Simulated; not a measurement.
**Nb2C: what a guessed cell relaxes into**

The task: take a trial cell of Nb2C to zero force and stress.

Method: DFT PBE, scalar-relativistic, plane waves, PAW.

### Step 1. The starting structure

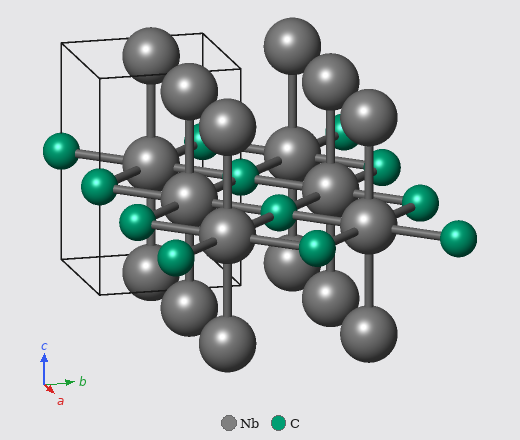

Start, viewed slightly off an axis; niobium grey, carbon teal. 3×2×1 cells are drawn. Atoms on the faces are drawn again on the opposite ones.

As a file:

```xyz
3
Lattice="3.2927 0.0000 0.0000 0.0000 3.2927 0.0000 0.0000 0.0000 5.0312" Properties=species:S:1:pos:R:3 pbc="T T T"
Nb    1.6464    1.6464    2.5156
Nb    1.6464    1.6464    0.0000
C     0.0000    0.0000    2.5156
```

The cell is invented: random cell by space group and Wyckoff sites (P4/mmm, No. 123). Lengths come from tabulated atomic sizes and are only a guess.

### Step 2. The guess as it stands, on a coarse mesh

Contents of input.yaml:

```yaml
crystal:
  lattice:
    - [3.29272934, 0.0, 0.0]
    - [0.0, 3.29272934, 0.0]
    - [0.0, 0.0, 5.03120738]
  atoms:
    - { symbol: Nb, position: [0.5, 0.5, 0.5] }
    - { symbol: Nb, position: [0.5, 0.5, 0.0] }
    - { symbol: C, position: [0.0, 0.0, 0.5] }
basis:
  ecutwfc: 420
kpoints:
  mp_grid: { grid: [6, 6, 4] }
hamiltonian:
  xc: pbe
scf:
  occupations: { method: gaussian, width: 0.1 }
  lower_state_search: "off"
output:
  forces: true
  stress: true
  eigenvalues: true
```

Launch:

```
> dft run input.yaml --threads 1 --pin off --max-ram 2560MiB --backend cpu --events-out ev --progress --plain --runs-dir out
```

The log of the run, cut to the lines that bear on the results:

```text
[...]
SCF converged after 7 iterations
Free energy (F): -9351.830078 eV
[...]
E sigma→0 (E₀):  -9351.822446 eV
Entropy (-TS):   -0.015265 eV (-5.088 meV/atom)
Fermi energy:    12.536226 eV
[...]
--- Forces (eV/Å), atoms counted from 1 ---
  atom   1  Nb     0.00000000     0.00000000     0.00000000
  atom   2  Nb     0.00000000    -0.00000000     0.00000000
  atom   3  C     -0.00000000     0.00000000     0.00000000
[...]
--- Stress (GPa, compression-positive) ---
      -26.192094       0.000000       0.000000
        0.000000     -26.192094       0.000000
        0.000000       0.000000       5.288418
  P = ⅓ Tr σ = -15.6986 GPa (-156.986 kbar)
--- Band table (eV; the first three rows and the last of 30) ---
  k-point 0: bands = ["-42.5706", "-42.1236", "-19.7652", "-18.4648", "-18.4648", "-18.1064", "-18.1064", "-17.2533", "1.6737", "9.0295", "10.3062", "10.3731", "10.4699", "11.6453", "11.6453", "12.2456", "12.5839", "12.5839", "14.2180"]
[...]
```

Run time: 1.4 s. Hardware: 1 thread of Arm Neoverse V2, shared host; peak memory 0.31 GiB.

Read-out: pressure -15.7 GPa, largest force 0.00 eV/Å, gap on this mesh none (metal). A cheap, loose relaxation comes first.

### Step 3. Rough relaxation on the coarse mesh

input.yaml, as its differences from that of step 2:

```diff
@@ -22 +22,6 @@
   eigenvalues: true
+relax:
+  adjacent_minimum: "off"
+  f_tol: 0.04
+  max_steps: 70
+  cell: { stress_tol: 0.4 }
```

Launch:

```
> dft run input.yaml --threads 1 --pin off --max-ram 2560MiB --backend cpu --events-out ev --progress --plain --runs-dir out
```

The log of the run:

```text
Warning: RAYON_NUM_THREADS=1 ignored (pool sized by the plan → 1); use --threads N
Engine: dft, aarch64-unknown-linux-gnu
Pseudopotentials: kind: paw
Pseudopotential: Nb, paw, valence charge 13, recommended cutoff 420 eV (normal), Nb.paw
Pseudopotential: C, paw, valence charge 4, recommended cutoff 420 eV (normal), C.paw
Functional definition: PBE
  parameter kappa = 0.804
  parameter beta = 0.06672455060314922
  exchange = pbe_x(kappa = kappa, mu = beta*pi^2/3)
  correlation = pbe_c(beta = beta)
Crystal: 3 atoms, lattice volume = 54.549 Å³
Basis set: ecut = 420 eV, 1073 PW (Γ), exchange–correlation on 48×48×72 points (8 copies of the dense FFT grid, shifted against one another)
Bands: 19, of which v1, the nominal top of the filled ones, is band 15 counted from 1 (14 counted from 0)
Symmetry: 16 space group operations
Space group: P4/mmm (ITA 123), of the structure as read, at distance tolerance 3.8e-5 Å
k-points: 30 of 144
Non-local potential: Nb, projectors of the file, l = 0: 3, l = 1: 2, l = 2: 2, l = 3: 1
Non-local potential: C, projectors of the file, l = 0: 2, l = 1: 2, l = 2: 1
PAW form: soft (Blöchl's): semilocal exchange-correlation on the pseudo side does not see the compensation charge
PAW one-centre angular grid: Nb, 590 points (default); XC on 64 Gauss nodes
PAW one-centre angular grid: C, 110 points (default); XC on 64 Gauss nodes
Initial density: superposition of atomic densities (neutral atoms: chi_scale 0, normalization atom), corrected by the library's trained network
Initial wavefunctions: pseudopotential atomic-orbital guess
Functional: x = pbe(κ = 0.804, μ = 0.2195149727645171), c = pbe(β = 0.06672455060314922)
SCF iter   1: F=—  HF=-9351.852258 eV  |F-HF|=—  |Δ(HF+E_count)|=         —  Δρ=1.41e-2  dr2=1.64e-1  ethr=1.77e-3  ⟨swp⟩=4.9  Hψ=2517  notcnv=0
preconditioner: auto → Kerker (q_TF=auto, 2.470 Å⁻¹)  [metal: Δε(μ)=0.019 eV  Ē_g=4.704 eV  σ=0.100 eV  W_gap=0.11  n_scr=14 (ndim 8)  ℏωp=18.8 eV  f_vac=0.000  D(μ)=2.65/eV (n_scr^D=20)]
SCF iter   2: F=—  HF=-9351.831481 eV  |F-HF|=—  |Δ(HF+E_count)|=   2.08e-2  Δρ=6.72e-3  dr2=1.33e-2  ethr=5.46e-4  ⟨swp⟩=1.6  Hψ=831  notcnv=0  defer=1
SCF iter   3: F=—  HF=-9351.830304 eV  |F-HF|=—  |Δ(HF+E_count)|=   1.18e-3  Δρ=3.28e-3  dr2=3.36e-3  ethr=4.44e-5  ⟨swp⟩=1.1  Hψ=570  notcnv=0  defer=1
SCF iter   4: F=—  HF=-9351.830047 eV  |F-HF|=—  |Δ(HF+E_count)|=   2.57e-4  Δρ=4.33e-4  dr2=1.07e-4  ethr=1.12e-5  ⟨swp⟩=2.1  Hψ=898  notcnv=0  defer=1
SCF iter   5: F=—  HF=-9351.830075 eV  |F-HF|=—  |Δ(HF+E_count)|=   2.81e-5  Δρ=1.03e-4  dr2=4.11e-6  ethr=3.56e-7  ⟨swp⟩=2.3  Hψ=749  notcnv=0  defer=1
SCF iter   6: F=—  HF=-9351.830078 eV  |F-HF|=—  |Δ(HF+E_count)|=   3.44e-6  Δρ=1.90e-5  dr2=2.42e-7  ethr=1.37e-8  ⟨swp⟩=2.1  Hψ=731  notcnv=0  defer=1
SCF iter   7: F=-9351.830078 eV  HF=-9351.830078 eV  |F-HF|=9.64e-11  |Δ(HF+E_count)|=   7.40e-8  Δρ=5.52e-6  dr2=2.22e-8  ethr=3.33e-10  ⟨swp⟩=4.6  Hψ=1878  notcnv=0
SCF 1 converged in 7 iterations: F = -9351.830078 eV  dr2 = 2.22e-8
relax step   1: F+E_penalty+E_count = -9351.83007823 eV  Δ(F+E_penalty+E_count) = +0.000e0 eV  max|allowed force component| = 2.426e-29 eV/Å  Δτ_max = 0.0000 Å  P = -15.699 GPa  Ω = 54.549 Å³  (7 SCF iters, dr2 threshold 1.00e-7 eV, accepted)
Crystal: 3 atoms, lattice volume = 49.808 Å³
Basis set: ecut = 420 eV, 977 PW (Γ), exchange–correlation on 48×48×72 points (8 copies of the dense FFT grid, shifted against one another)
Initial density: handed on by an earlier stage of this run
Initial wavefunctions: those handed on with the density
iter 1 solved again at ethr=1.22e-3 eV; its pass at ethr=3.10e-3 eV (dr2=3.65e-1 eV) is discarded
SCF iter   1: F=—  HF=-9352.624094 eV  |F-HF|=—  |Δ(HF+E_count)|=         —  Δρ=2.20e-2  dr2=3.66e-1  ethr=1.22e-3  ⟨swp⟩=1.0  Hψ=3884  notcnv=0
preconditioner: auto → none  [insulator: Δε(μ)=0.128 eV  Ē_g=5.194 eV  σ=0.100 eV  W_gap=0.63  n_scr=16 (ndim 8)  ℏωp=19.7 eV  f_vac=0.000  D(μ)=1.52/eV (n_scr^D=6)  ε∞_Penn≈15.4]
SCF iter   2: F=—  HF=-9352.558917 eV  |F-HF|=—  |Δ(HF+E_count)|=   6.52e-2  Δρ=5.75e-3  dr2=2.06e-2  ethr=1.22e-3  ⟨swp⟩=2.0  Hψ=867  notcnv=0
SCF iter   3: F=—  HF=-9352.556641 eV  |F-HF|=—  |Δ(HF+E_count)|=   2.28e-3  Δρ=1.45e-3  dr2=4.40e-4  ethr=6.88e-5  ⟨swp⟩=1.3  Hψ=759  notcnv=0
SCF iter   4: F=—  HF=-9352.556793 eV  |F-HF|=—  |Δ(HF+E_count)|=   1.52e-4  Δρ=4.29e-4  dr2=5.93e-5  ethr=1.47e-6  ⟨swp⟩=2.5  Hψ=847  notcnv=0
SCF iter   5: F=—  HF=-9352.556817 eV  |F-HF|=—  |Δ(HF+E_count)|=   2.39e-5  Δρ=5.71e-5  dr2=1.13e-6  ethr=1.98e-7  ⟨swp⟩=2.3  Hψ=737  notcnv=0  defer=1
SCF iter   6: F=-9352.556817 eV  HF=-9352.556817 eV  |F-HF|=2.20e-10  |Δ(HF+E_count)|=   2.05e-7  Δρ=1.36e-5  dr2=4.90e-8  ethr=1.00e-9  ⟨swp⟩=5.7  Hψ=2620  notcnv=0
SCF 2 converged in 6 iterations: F = -9352.556817 eV  dr2 = 4.90e-8
relax step   2: F+E_penalty+E_count = -9352.55681714 eV  Δ(F+E_penalty+E_count) = -7.267e-1 eV  max|allowed force component| = 2.613e-29 eV/Å  Δτ_max = 0.0000 Å  P = -4.065 GPa  Ω = 49.808 Å³  energy of the carried Pulay correction = +3.209e-3 eV  (6 SCF iters, dr2 threshold 3.00e-7 eV, accepted)
Crystal: 3 atoms, lattice volume = 48.712 Å³
Basis set: ecut = 420 eV, 945 PW (Γ), exchange–correlation on 48×48×72 points (8 copies of the dense FFT grid, shifted against one another)
iter 1 solved again at ethr=1.31e-3 eV; its pass at ethr=3.10e-3 eV (dr2=3.92e-1 eV) is discarded
SCF iter   1: F=—  HF=-9352.984451 eV  |F-HF|=—  |Δ(HF+E_count)|=         —  Δρ=2.26e-2  dr2=3.91e-1  ethr=1.31e-3  ⟨swp⟩=1.0  Hψ=4000  notcnv=0
preconditioner: auto → Kerker (q_TF=auto, 2.517 Å⁻¹)  [metal: Δε(μ)=0.029 eV  Ē_g=5.273 eV  σ=0.100 eV  W_gap=0.16  n_scr=16 (ndim 8)  ℏωp=19.9 eV  f_vac=0.000  D(μ)=4.07/eV (n_scr^D=46)]
SCF iter   2: F=—  HF=-9352.926307 eV  |F-HF|=—  |Δ(HF+E_count)|=   5.81e-2  Δρ=1.03e-2  dr2=8.41e-2  ethr=1.30e-3  ⟨swp⟩=1.6  Hψ=625  notcnv=0
SCF iter   3: F=—  HF=-9352.906635 eV  |F-HF|=—  |Δ(HF+E_count)|=   1.97e-2  Δρ=2.15e-3  dr2=3.27e-3  ethr=2.80e-4  ⟨swp⟩=1.8  Hψ=667  notcnv=0
SCF iter   4: F=—  HF=-9352.905942 eV  |F-HF|=—  |Δ(HF+E_count)|=   6.94e-4  Δρ=4.63e-4  dr2=1.07e-4  ethr=1.09e-5  ⟨swp⟩=2.1  Hψ=980  notcnv=0
SCF iter   5: F=—  HF=-9352.905972 eV  |F-HF|=—  |Δ(HF+E_count)|=   3.04e-5  Δρ=9.49e-5  dr2=8.13e-6  ethr=3.57e-7  ⟨swp⟩=2.4  Hψ=790  notcnv=0
SCF iter   6: F=-9352.905972 eV  HF=-9352.905972 eV  |F-HF|=3.03e-8  |Δ(HF+E_count)|=   1.88e-7  Δρ=2.42e-5  dr2=2.99e-7  ethr=1.00e-9  ⟨swp⟩=4.2  Hψ=2449  notcnv=0
SCF 3 converged in 6 iterations: F = -9352.905972 eV  dr2 = 2.99e-7
relax step   3: F+E_penalty+E_count = -9352.90597181 eV  Δ(F+E_penalty+E_count) = -3.492e-1 eV  max|allowed force component| = 5.128e-30 eV/Å  Δτ_max = 0.0000 Å  P = +2.309 GPa  Ω = 48.712 Å³  energy of the carried Pulay correction = +4.198e-3 eV  (6 SCF iters, dr2 threshold 3.00e-7 eV, accepted)
Crystal: 3 atoms, lattice volume = 49.655 Å³
Basis set: ecut = 420 eV, 963 PW (Γ), exchange–correlation on 48×48×72 points (8 copies of the dense FFT grid, shifted against one another)
iter 1 solved again at ethr=2.58e-4 eV; its pass at ethr=3.10e-3 eV (dr2=7.75e-2 eV) is discarded
SCF iter   1: F=—  HF=-9352.973215 eV  |F-HF|=—  |Δ(HF+E_count)|=         —  Δρ=8.75e-3  dr2=8.02e-2  ethr=2.58e-4  ⟨swp⟩=1.1  Hψ=3584  notcnv=0
preconditioner: auto → Kerker (q_TF=auto, 2.509 Å⁻¹)  [metal: Δε(μ)=0.024 eV  Ē_g=5.151 eV  σ=0.100 eV  W_gap=0.14  n_scr=16 (ndim 8)  ℏωp=19.7 eV  f_vac=0.000  D(μ)=3.70/eV (n_scr^D=38)]
SCF iter   2: F=—  HF=-9352.962430 eV  |F-HF|=—  |Δ(HF+E_count)|=   1.08e-2  Δρ=3.82e-3  dr2=1.51e-2  ethr=2.58e-4  ⟨swp⟩=1.4  Hψ=582  notcnv=0
SCF iter   3: F=—  HF=-9352.960046 eV  |F-HF|=—  |Δ(HF+E_count)|=   2.38e-3  Δρ=9.68e-4  dr2=4.73e-4  ethr=5.05e-5  ⟨swp⟩=1.8  Hψ=608  notcnv=0
SCF iter   4: F=—  HF=-9352.959964 eV  |F-HF|=—  |Δ(HF+E_count)|=   8.20e-5  Δρ=2.08e-4  dr2=3.32e-5  ethr=1.58e-6  ⟨swp⟩=2.2  Hψ=773  notcnv=0
SCF iter   5: F=—  HF=-9352.959979 eV  |F-HF|=—  |Δ(HF+E_count)|=   1.55e-5  Δρ=5.77e-5  dr2=1.49e-6  ethr=1.11e-7  ⟨swp⟩=1.1  Hψ=590  notcnv=0
SCF iter   6: F=-9352.959979 eV  HF=-9352.959979 eV  |F-HF|=1.40e-8  |Δ(HF+E_count)|=   1.81e-7  Δρ=1.08e-5  dr2=3.75e-8  ethr=1.00e-9  ⟨swp⟩=5.8  Hψ=2383  notcnv=0
SCF 4 converged in 6 iterations: F = -9352.959979 eV  dr2 = 3.75e-8
relax step   4: F+E_penalty+E_count = -9352.95997926 eV  Δ(F+E_penalty+E_count) = -5.401e-2 eV  max|allowed force component| = 5.160e-30 eV/Å  Δτ_max = 0.0000 Å  P = +2.401 GPa  Ω = 49.655 Å³  energy of the carried Pulay correction = +3.724e-3 eV  (6 SCF iters, dr2 threshold 3.00e-7 eV, accepted)
Crystal: 3 atoms, lattice volume = 50.385 Å³
Basis set: ecut = 420 eV, 987 PW (Γ), exchange–correlation on 48×48×72 points (8 copies of the dense FFT grid, shifted against one another)
iter 1 solved again at ethr=1.47e-5 eV; its pass at ethr=3.10e-3 eV (dr2=4.40e-3 eV) is discarded
SCF iter   1: F=—  HF=-9352.965683 eV  |F-HF|=—  |Δ(HF+E_count)|=         —  Δρ=2.27e-3  dr2=4.24e-3  ethr=1.47e-5  ⟨swp⟩=1.7  Hψ=3257  notcnv=0
preconditioner: auto → Kerker (q_TF=auto, 2.502 Å⁻¹)  [metal: Δε(μ)=0.048 eV  Ē_g=5.074 eV  σ=0.100 eV  W_gap=0.26  n_scr=16 (ndim 8)  ℏωp=19.6 eV  f_vac=0.000  D(μ)=4.16/eV (n_scr^D=46)]
SCF iter   2: F=—  HF=-9352.965009 eV  |F-HF|=—  |Δ(HF+E_count)|=   6.74e-4  Δρ=9.99e-4  dr2=1.11e-3  ethr=1.41e-5  ⟨swp⟩=2.0  Hψ=647  notcnv=0
SCF iter   3: F=—  HF=-9352.964804 eV  |F-HF|=—  |Δ(HF+E_count)|=   2.05e-4  Δρ=2.38e-4  dr2=8.48e-5  ethr=3.70e-6  ⟨swp⟩=2.0  Hψ=671  notcnv=0
SCF iter   4: F=—  HF=-9352.964803 eV  |F-HF|=—  |Δ(HF+E_count)|=   1.36e-6  Δρ=5.12e-5  dr2=1.98e-6  ethr=2.83e-7  ⟨swp⟩=1.9  Hψ=687  notcnv=0
iter 5 did not close the SCF: its close was put off for the readings that it lacked (scf_convergence_deferred on its scf_iter line)
SCF iter   5: F=-9352.964802 eV  HF=-9352.964802 eV  |F-HF|=1.52e-8  |Δ(HF+E_count)|=   3.12e-7  Δρ=7.88e-6  dr2=3.87e-8  ethr=6.61e-9  ⟨swp⟩=2.8  Hψ=985  notcnv=0
SCF iter   6: F=-9352.964802 eV  HF=-9352.964802 eV  |F-HF|=2.58e-10  |Δ(HF+E_count)|=   2.75e-9  Δρ=1.67e-6  dr2=1.31e-9  ethr=1.29e-10  ⟨swp⟩=1.8  Hψ=1790  notcnv=0
the search or the solves at the SCF's close seem to have found levels that the self-consistency loop had missed (the run counts 1). By its estimate they hold under 1e-12 electrons; where the run keeps them, the occupations were computed again with them
SCF 5 converged in 6 iterations: F = -9352.964802 eV  dr2 = 1.31e-9
relax step   5: F+E_penalty+E_count = -9352.96480230 eV  Δ(F+E_penalty+E_count) = -4.823e-3 eV  max|allowed force component| = 2.823e-28 eV/Å  Δτ_max = 0.0000 Å  P = -0.187 GPa  Ω = 50.385 Å³  energy of the carried Pulay correction = +3.237e-3 eV  (6 SCF iters, dr2 threshold 3.00e-7 eV, accepted)
Basis set: ecut = 420 eV, 987 PW (Γ), exchange–correlation on 48×48×80 points (8 copies of the dense FFT grid, shifted against one another)
Initial wavefunctions: pseudopotential atomic-orbital guess (no wavefunctions were taken with the density)
iter 1 solved again at ethr=3.77e-8 eV; its pass at ethr=3.10e-3 eV (dr2=1.13e-5 eV) is discarded
SCF iter   1: F=—  HF=-9352.965938 eV  |F-HF|=—  |Δ(HF+E_count)|=         —  Δρ=3.42e-4  dr2=7.22e-6  ethr=3.77e-8  ⟨swp⟩=3.2  Hψ=4145  notcnv=0
preconditioner: auto → Kerker (q_TF=auto, 2.502 Å⁻¹)  [metal: Δε(μ)=0.047 eV  Ē_g=5.089 eV  σ=0.100 eV  W_gap=0.26  n_scr=16 (ndim 8)  ℏωp=19.6 eV  f_vac=0.000  D(μ)=4.16/eV (n_scr^D=46)]
SCF iter   2: F=—  HF=-9352.965958 eV  |F-HF|=—  |Δ(HF+E_count)|=   1.97e-5  Δρ=1.82e-4  dr2=1.95e-6  ethr=2.41e-8  ⟨swp⟩=2.0  Hψ=673  notcnv=0
SCF iter   3: F=—  HF=-9352.965970 eV  |F-HF|=—  |Δ(HF+E_count)|=   1.17e-5  Δρ=9.93e-6  dr2=1.49e-8  ethr=6.51e-9  ⟨swp⟩=2.5  Hψ=944  notcnv=0
iter 4 did not close the SCF: its close was put off for the readings that it lacked (scf_convergence_deferred on its scf_iter line)
SCF iter   4: F=-9352.965970 eV  HF=-9352.965970 eV  |F-HF|=7.33e-10  |Δ(HF+E_count)|=   2.52e-8  Δρ=1.21e-6  dr2=1.15e-9  ethr=4.97e-11  ⟨swp⟩=2.4  Hψ=893  notcnv=0
iter 5 did not close the SCF: its close was put off for the readings that it lacked (scf_convergence_deferred on its scf_iter line)
SCF iter   5: F=-9352.965970 eV  HF=-9352.965970 eV  |F-HF|=5.64e-11  |Δ(HF+E_count)|=    0.00e0  Δρ=2.33e-7  dr2=7.61e-11  ethr=3.84e-12  ⟨swp⟩=1.3  Hψ=586  notcnv=0
SCF iter   6: F=-9352.965970 eV  HF=-9352.965970 eV  |F-HF|=0.00e0  |Δ(HF+E_count)|=  7.28e-12  Δρ=4.87e-8  dr2=1.35e-12  ethr=1.00e-12  ⟨swp⟩=2.0  Hψ=1618  notcnv=0
SCF 6 converged in 6 iterations: F = -9352.965970 eV  dr2 = 1.35e-12
relax step   6: F+E_penalty+E_count = -9352.96596990 eV  Δ(F+E_penalty+E_count) = -1.168e-3 eV  max|allowed force component| = 3.219e-28 eV/Å  Δτ_max = 0.0000 Å  P = -0.148 GPa  Ω = 50.385 Å³  stress off target by 2.87e-1 GPa  SCF on the basis re-selected at this cell (its energy is not comparable with the rows above)  (6 SCF iters)
basis re-selected at this cell: Δ(F+E_penalty+E_count) = -1.168e-3 eV, ΔP = +0.038 GPa vs the last step (what re-selecting the basis moved, of the pressure what is left beyond the Pulay correction that the steps carried, after the strain that the cell walked since its last selection, with what the two solves' SCF thresholds leave and, on support functions, any second-order correction that the steps lacked; it is no measure of the basis error at this ecutwfc). The dense FFT grid was sized anew with the basis: this SCF ran on 24×24×40 points, the steps before it on 24×24×36, so part of this shift can come from that change (see relax.cell in the input reference). This SCF's stress stands 2.87e-1 GPa from its target on what of the cell is left free (relax.cell.stress_tol is 4.00e-1 GPa) and its largest allowed force component is 3.22e-28 eV/Å (relax.f_tol is 4.00e-2 eV/Å): within both
SCF converged after 6 iterations
Free energy (F): -9352.965970 eV
Harris-Foulkes:  -9352.965970 eV  (|F-HF|=0.00e0)
Internal energy: -9352.945189 eV  (E = F + TS)
E sigma→0 (E₀):  -9352.955580 eV
Entropy (-TS):   -0.020780 eV (-6.927 meV/atom)
Fermi energy:    13.950853 eV
--- Per-component energies (eV) ---
  E_band       = -223.961786
  E_kinetic    = 872.795782
  E_local      = -1856.014787  (includes V_loc(G=0)·N_el)
  E_nonlocal   = 267.669815
  E_hartree    = 597.373862
  E_xc         = -396.836924
  E_vxc        = -482.343710  (∫ρ·V_xc dr)
  E_paw        = -6245.244475  (= ΣΔE_a)
  E_vpaw       = -220.816628  (= ΣTr[D̂ρ^β])
  E_aug_tail   = 0.000022  (compensation charges beyond the density's cutoff)
  E_ewald      = -2592.688485
  E_smearing   = -0.020780  (= −TS)
  E_closure    = 0.000000  (closes the sum)
  Σ components = -9352.965970   (vs F -9352.965970, Δ=0.00e0)
--- Forces (eV/Å), atoms counted from 1 ---
  atom   1  Nb     0.00000000     0.00000000     0.00000000
  atom   2  Nb    -0.00000000     0.00000000     0.00000000
  atom   3  C      0.00000000     0.00000000     0.00000000
  max |Σ_I F_I| component: 4.73e-28 eV/Å
--- Stress (GPa, compression-positive) ---
       -0.287141       0.000000      -0.000000
        0.000000      -0.287141      -0.000000
       -0.000000      -0.000000       0.129001
  P = ⅓ Tr σ = -0.1484 GPa (-1.484 kbar)
--- Band table (eV; the first three rows and the last of 30) ---
  k-point 0: bands = ["-41.1627", "-40.7837", "-17.7347", "-16.8841", "-16.8841", "-16.6514", "-16.6514", "-16.5166", "2.1371", "9.7570", "10.9763", "11.2745", "11.4624", "12.4356", "14.2385", "14.2385", "14.4442", "14.4442", "16.2903"]
  k-point 1: bands = ["-41.1558", "-40.7912", "-17.5798", "-16.8764", "-16.8764", "-16.6922", "-16.6594", "-16.6594", "2.1653", "9.3468", "11.3733", "11.6359", "11.9781", "12.2983", "14.1625", "14.1625", "14.8699", "14.8699", "16.3068"]
  k-point 2: bands = ["-41.1486", "-40.7991", "-17.3009", "-16.9918", "-16.8681", "-16.8681", "-16.6681", "-16.6681", "2.1934", "9.0683", "11.5119", "12.1221", "12.3136", "12.6923", "14.1383", "14.1383", "15.7410", "15.7410", "15.9454"]
  k-point 29: bands = ["-41.0377", "-40.6676", "-17.3586", "-17.3586", "-17.2537", "-17.2537", "-17.1792", "-16.8509", "2.8213", "11.0887", "11.7974", "11.7974", "12.7978", "12.7978", "14.2098", "14.2098", "14.2201", "14.8792", "14.9738"]
--- Relaxed structure (5 steps of the walk, 5 accepted, 1 SCFs on fresh bases) ---
  F+E_penalty+E_count = -9352.96596990 eV   max|allowed force component| = 3.219e-28 eV/Å   (the final SCF, on the basis selected at the relaxed cell)
  cell:  # Å, volume = 50.3853 Å³
    - [3.0119342688819426, -2.508185673826022e-33, 0.0]
    - [-1.1704866477854768e-33, 3.0119342688819426, 0.0]
    - [0.0, 0.0, 5.554093423554247]
  atoms:
    - { symbol: Nb, position: [0.5, 0.5, 0.5000000000000001] }
    - { symbol: Nb, position: [0.5, 0.5, 0.0] }
    - { symbol: C, position: [-7.65401473345205e-36, 8.377528563977368e-37, 0.5000000000000001] }
```

It took 10 s on 1 thread of Arm Neoverse V2, shared host; peak memory 0.33 GiB.

Relaxation path:

| step | energy from step 1 (eV/cell) | largest force component (eV/Å) | pressure (GPa) | volume (Å³) |
| --- | --- | --- | --- | --- |
| 1 | 0.0000 | 0.0000 | -15.70 | 54.55 |
| 2 | -0.7267 | 0.0000 | -4.07 | 49.81 |
| 3 | -1.0759 | 0.0000 | 2.31 | 48.71 |
| 4 | -1.1299 | 0.0000 | 2.40 | 49.66 |
| 5 | -1.1347 | 0.0000 | -0.19 | 50.39 |
| 6 | -1.1359 | 0.0000 | -0.15 | 50.39 |

Step 1 is the start. Step 6 repeats the geometry before it on a plane-wave basis chosen anew for that cell, so its energy need not be comparable with the rows above.

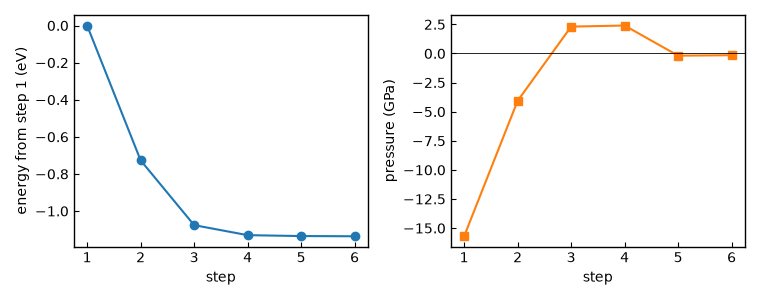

Energy and pressure along the relaxation.

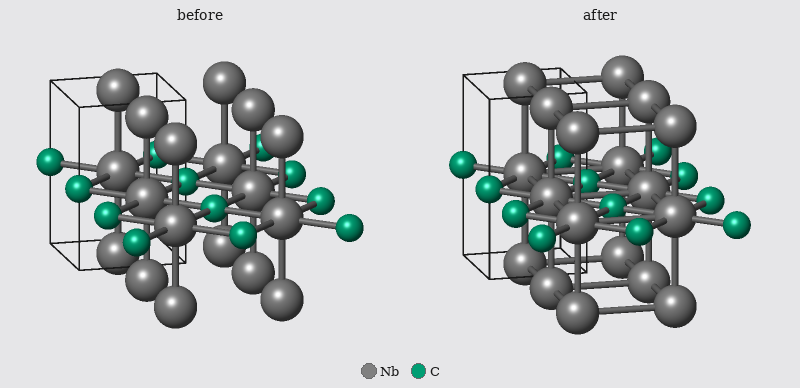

The structure before (left) and after (right) the relaxation, drawn at the same scale.

|  | before | after | change |
| --- | --- | --- | --- |
| a (Å) | 3.293 | 3.012 | -8.5 % |
| b (Å) | 3.293 | 3.012 | -8.5 % |
| c (Å) | 5.031 | 5.554 | +10.4 % |
| volume (Å³/atom) | 18.18 | 16.80 | -7.6 % |
| shortest distance (Å) | 2.328 | 2.130 | -8.5 % |
| space group (0.01 Å) | P4/mmm | P4/mmm | same |

Forces and stress were held to the start's 16 operations: a distortion of lower symmetry was not tested.

(Continued in part 2 of 2.)
